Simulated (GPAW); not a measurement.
## CH$_{2}$AlNO: property calculation

System: CH$_{2}$AlNO (AlH2(NCO)).
Method: RPBE/real-space grid, scalar-relativistic datasets (GPAW 26.7.0).

The geometry comes from this level: GFN2-xTB.

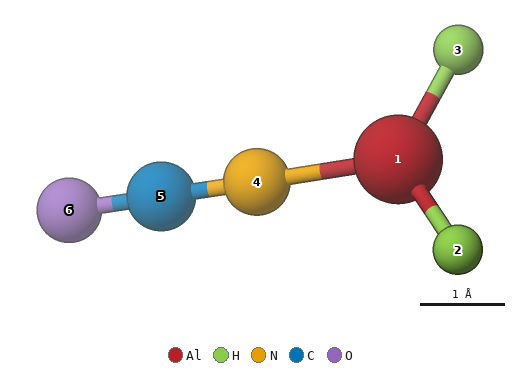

The structure as given in the input (ball-and-stick view, seen at a tilt; atoms are numbered from 1 in the order of the input). Sticks mark near contacts. Bond lengths as drawn: Al–H 1.53 Å, Al–N 1.79 Å, C–N 1.20 Å and C–O 1.15 Å.

Summary:

| quantity | value |
| --- | --- |
| outcome | converged |
| energy relative to the program's reference atoms | −34.1990 eV |
| largest force | 4.221 eV/Å |
| HOMO | −6.98 eV |
| LUMO | −2.32 eV |
| dipole moment | 1.86 D |
| hardware | 1 thread of Arm Neoverse V2, 24 GiB of memory available, shared host |
| wall time | 8.1 s |
| peak memory | 0.34 GiB |

Remarks:

On so coarse a grid the energy depends on the position of the molecule, which gives spurious forces.

Input (ch2alno.py):
```python
import numpy as np
from ase.io import read
from ase.units import Debye
from gpaw import GPAW

# Set up the molecule
system = read('ch2alno.xyz')
system.center(vacuum=4.5)

# Ground state
dft = GPAW(mode='fd', symmetry='off', h=0.25, maxiter=100, xc='RPBE', txt='ch2alno.txt')
system.calc = dft

energy = system.get_potential_energy()
print(f'Energy: {energy:.5f} eV')
forces = system.get_forces()
print('Forces (eV/Ang)')
for symbol, f in zip(system.symbols, forces):
    print(f'{symbol:2} {f[0]:9.4f} {f[1]:9.4f} {f[2]:9.4f}')
dipole = system.get_dipole_moment() / Debye
print(f'Dipole: {np.linalg.norm(dipole):.3f} D')
homo, lumo = dft.get_homo_lumo()
print(f'HOMO                    {homo:.3f} eV')
print(f'LUMO: {lumo:.3f} eV')
print(f'Gap: {lumo - homo:.3f} eV')
```

File ch2alno.xyz:
```
6

Al     0.616590     1.066920    -0.003070
H      2.150020     1.054150     0.048330
H     -0.154020     2.393280    -0.031630
N     -0.280950    -0.478690    -0.021770
C     -0.878420    -1.518110    -0.004440
O     -1.453220    -2.517550     0.012570
```

Launch command:
```bash
OMP_NUM_THREADS=1 python ch2alno.py
```

Log:
```
Energy: -34.19895 eV
Forces (eV/Ang)
Al   -0.2010   -0.3664   -0.0102
H     0.6116   -0.1739    0.4377
H    -0.7897    0.2235   -0.5750
N    -0.6988   -0.4747   -4.1361
C     1.3265    0.8684    0.3771
O    -1.2650   -2.2607    0.1299
Dipole: 1.860 D
HOMO                    -6.978 eV
LUMO: -2.320 eV
Gap: 4.658 eV
```

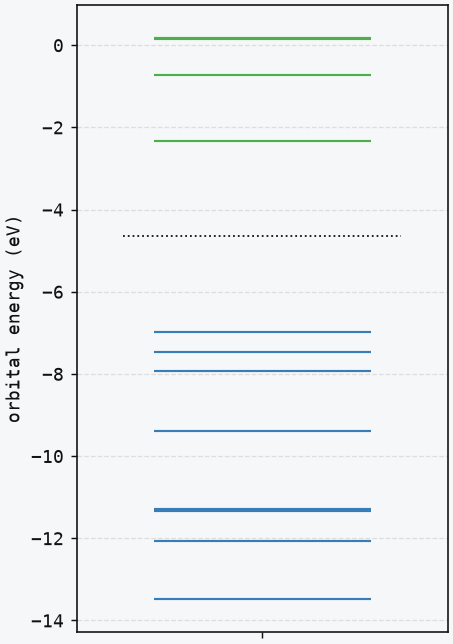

Orbital energies near the frontier; the dotted line parts filled from empty levels, and levels within 0.02 eV of each other stand side by side. Highest filled −6.98 eV, lowest empty −2.32 eV, 4.66 eV apart.
